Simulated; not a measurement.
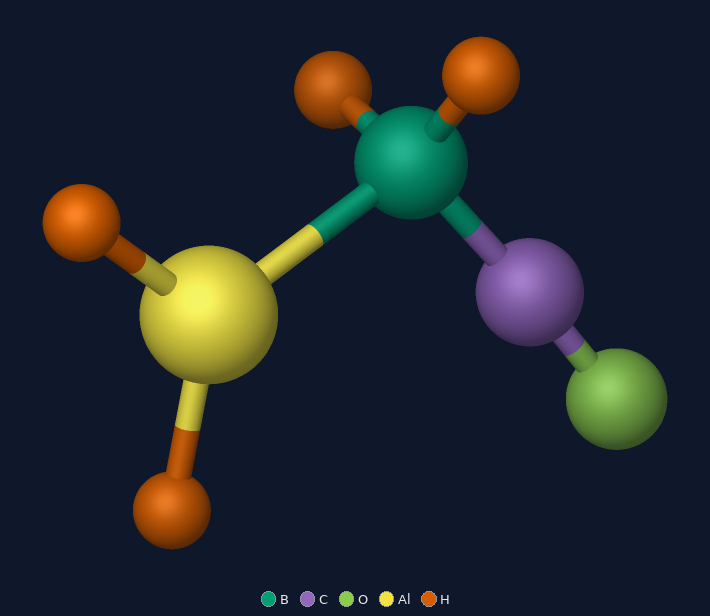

Ball-and-stick drawing of a structure.

Computed geometry: PBE0-D4/def2-TZVP optimisation.

Describe the molecule.

It has 8 atoms: 1 carbon, 4 hydrogen, 1 aluminium, 1 boron and 1 oxygen (CH₄AlBO). This geometry has C1 symmetry. Coordination: 1 B tetrahedral; 1 C linear; 1 Al trigonal planar.

The parts below concern this one geometry. Atoms keep their numbers from picture to picture.

## Vibrations

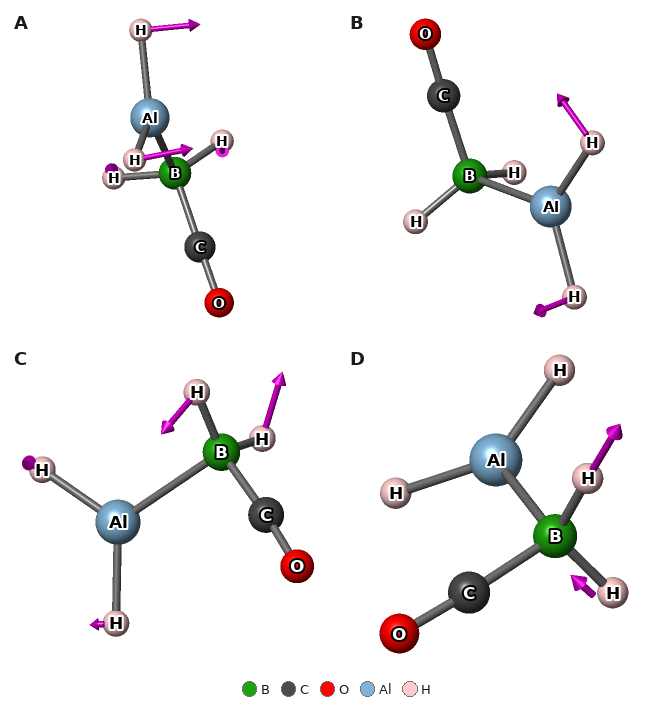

4 normal modes of one molecule or complex, as arrows. Harmonic vibrations computed with RKS PBE0-D4/def2-TZVP at a stationary point of the same level.

**Match the panels to the wavenumbers 253 cm⁻¹, 617 cm⁻¹, 781 cm⁻¹, 2594 cm⁻¹.**

A: 617 cm⁻¹
B: 781 cm⁻¹, angle bending
C: 253 cm⁻¹, Al–B–H bending
D: 2594 cm⁻¹, out-of-phase stretching of 2 B–H bonds

## Electronic properties

Level of theory: RKS BLYP-D4/def2-TZVPP.

**Give the HOMO energy (Kohn–Sham orbital) at this level.**

−6.15 eV.

**Estimate the dispersion correction.**

−28.3 kJ/mol.

**What is the LUMO energy (Kohn–Sham orbital)?**

−2.25 eV.

## Dipole moment

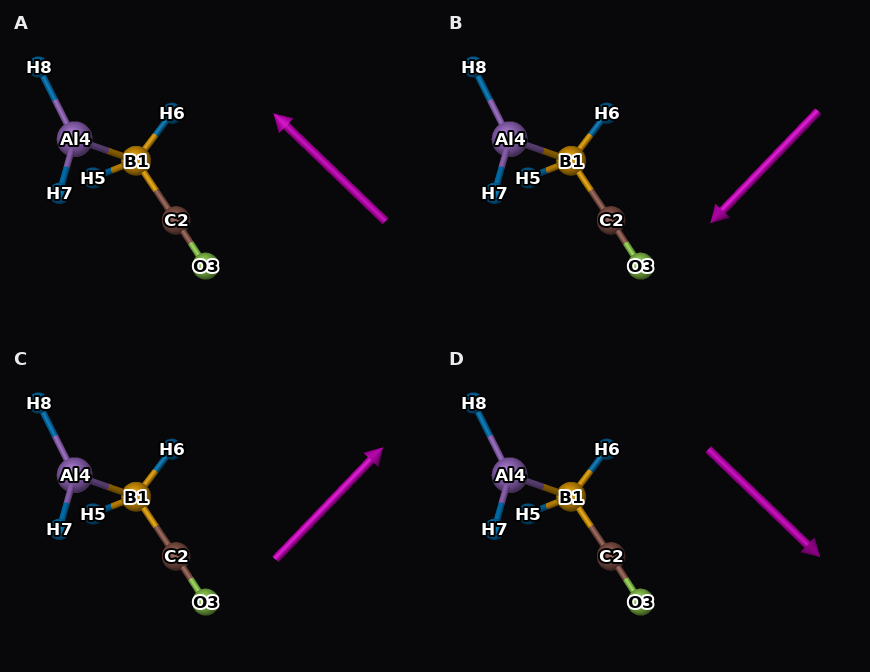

The same molecule four times, each with an arrow. Method: RKS ωB97M-V/def2-TZVPP.

**Which arrow points along the dipole moment, from the negative to the positive end?**

D. The dipole moment is 0.53 D; it points from the side of H8 to the side of O3 (the outermost atoms at the two ends).

## Charges

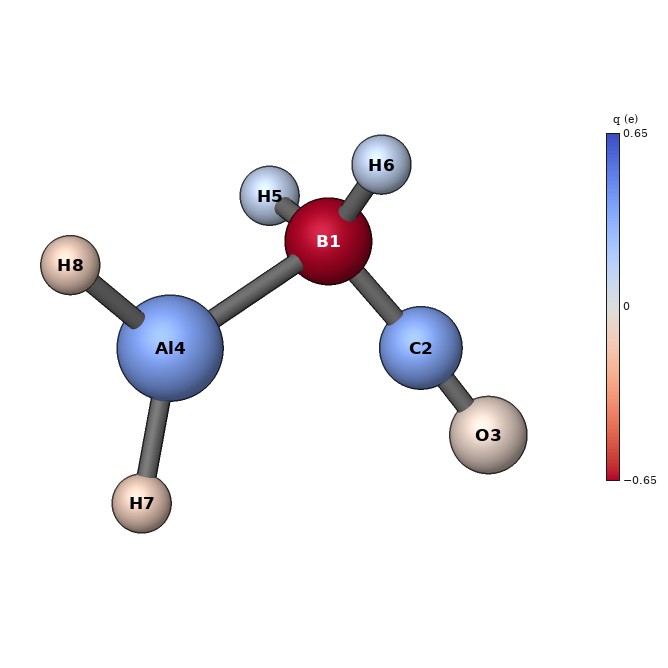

Atoms are coloured by their Mulliken charges. Properties computed with RKS ωB97M-V/def2-TZVPP.

**Which atom carries the highest charge (most positive or least negative)?**

Al4 (0.36 e).

**And the lowest?**

B1 (−0.65 e).

List the Mulliken charges.

```
atom  value (e)
  B1      −0.65
  C2       0.34
  O3      −0.07
 Al4       0.36
  H5       0.12
  H6       0.12
  H7      −0.11
  H8      −0.11
```

Mulliken values depend strongly on the basis set and can even reverse the polarity of a bond.

Wall-clock times with 8 atoms in the input: BLYP-D4/def2-TZVPP single point, 2.2 s; wB97M-V/def2-TZVPP single point, 12 s; PBE0-D4/def2-TZVP relaxation, 29 s; PBE0-D4/def2-TZVP vibrational analysis, 97 s. They ran on 2 threads of Arm Neoverse V1. Launch command: `dft run in.yaml --threads 2 --pin off --events-out ev --progress --plain --max-ram 4352MiB`. Each time covers all that its run computed. The hosts were shared with other jobs. The program was a development build.
